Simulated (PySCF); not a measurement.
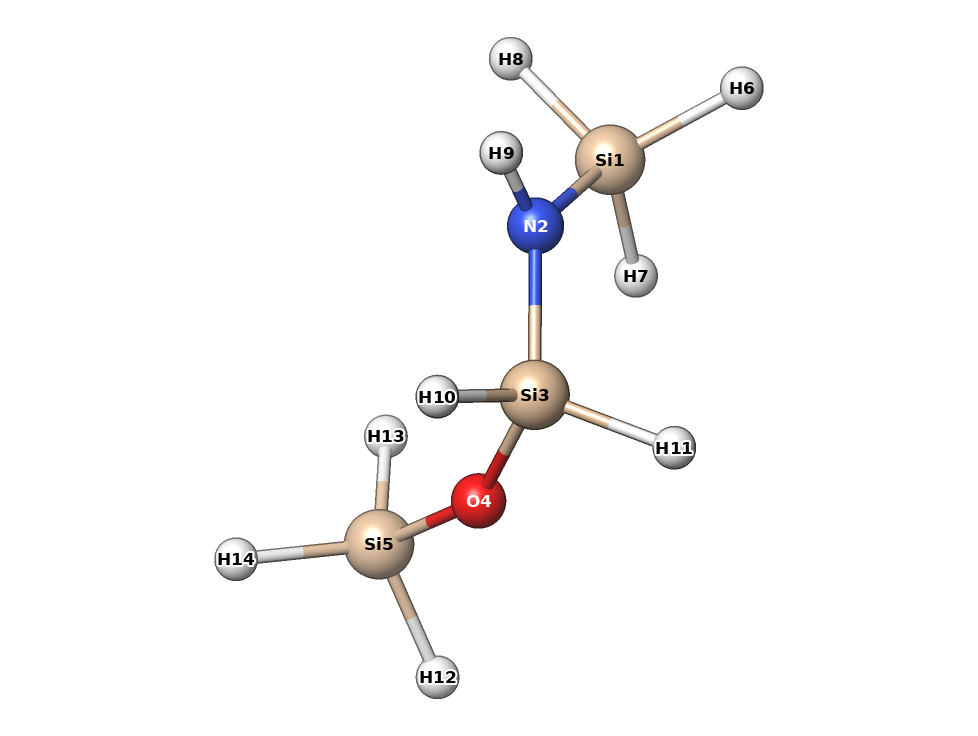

Computed geometry: GFN2-xTB optimisation. No frequency run is at hand to confirm it as a minimum. Properties computed with B3LYP/pcJ-1 indirect spin-spin coupling, non-relativistic, gas phase (PySCF 2.14.0). Isotopes: 1H, 15N, 17O, 29Si.

Give the spin–spin coupling constants of these pairs, with the number of bonds between them: Si1/H8, Si1/H6, Si3/O4, Si3/H11, O4/Si5, Si5/H14, Si5/H13, Si1/H9, N2/O4, N2/H11, Si3/Si5, Si3/H7.

```tsv
pair	bonds apart	J (Hz)
Si1, H8	1	−222.2
Si1, H6	1	−215.3
Si3, O4	1	−11.7
Si3, H11	1	−264.2
O4, Si5	1	−12.3
Si5, H14	1	−225.2
Si5, H13	1	−227.4
Si1, H9	2	1.8
N2, O4	2	1.3
N2, H11	2	−7.0
Si3, Si5	2	−1.5
Si3, H7	3	−2.3
```

The geometry is semi-empirical. Around Si such bond lengths and angles can be off by a tenth of an ångström or more and by several degrees, and values that hang on the shape move with them.

Timing: the B3LYP/pcJ-1 indirect spin-spin coupling run behind this (14 atoms in its input) took 60 s of wall time on one thread (processor not recorded).
